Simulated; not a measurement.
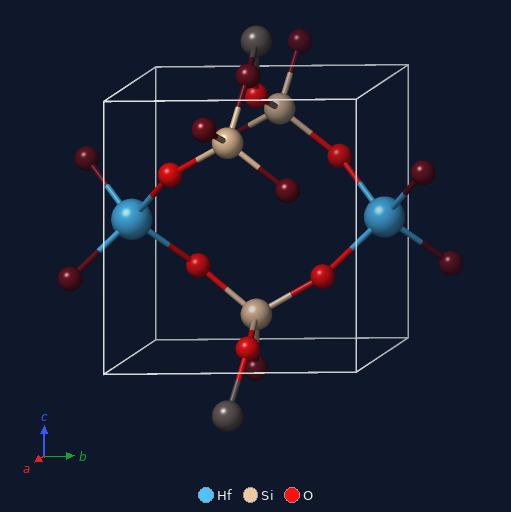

The figure gives a ball-and-stick picture of the atoms, viewed slightly off an axis. Lines trace the edges of the cell (the run's own, in a reduced setting). Atoms just outside the outline that bond to atoms inside are added, in fainter colours.

```
CELL_PARAMETERS angstrom
0.00000 -5.00780 0.00000
-4.95529 2.50390 -0.01199
0.19691 0.00000 -5.87793
ATOMIC_POSITIONS crystal
Hf 0.45899 0.00000 0.50000
Si 0.52101 0.50607 0.15515
Si 0.01494 0.49393 0.84485
O 0.79241 0.22090 0.70249
O 0.30774 0.46033 0.93065
O 0.57151 0.77910 0.29751
O 0.12600 0.75434 0.68276
O 0.84742 0.53967 0.06935
O 0.37165 0.24566 0.31724
```

Level of theory: DFT r2SCAN, scalar-relativistic, plane waves, PAW. Settings were E_cut = 500 eV, k-points about 0.27 Å⁻¹ apart, Gaussian smearing of 0.02 eV, no spin polarisation.

### What does a Bader analysis give?

Hf +2.72 e; Si +3.34 e; O -1.69 to -1.51 e.

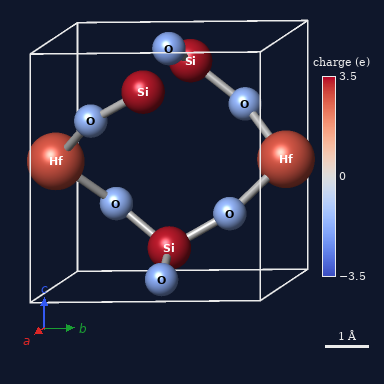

The atoms coloured by those charges.

Provenance: a structure type filled with these elements by a generator (whether the compound takes this form wasn't checked). Earlier steps of the study, as a rule a relaxation of our own, may have changed the cell and positions, so they can lie some per cent off the listed ones. The program was used for an electronic-structure calculation on it.

Cost: the r2SCAN single point behind this (9 atoms in its input) took 2.3 min of wall time on 4 threads of Arm Neoverse V1, with a peak memory of 1.4 GiB. Command: `dft run input.yaml --threads 4 --pin off --max-ram 8192MiB --backend cpu --events-out ev --progress --plain --runs-dir out`. The host was shared with other jobs. The program was a development build.
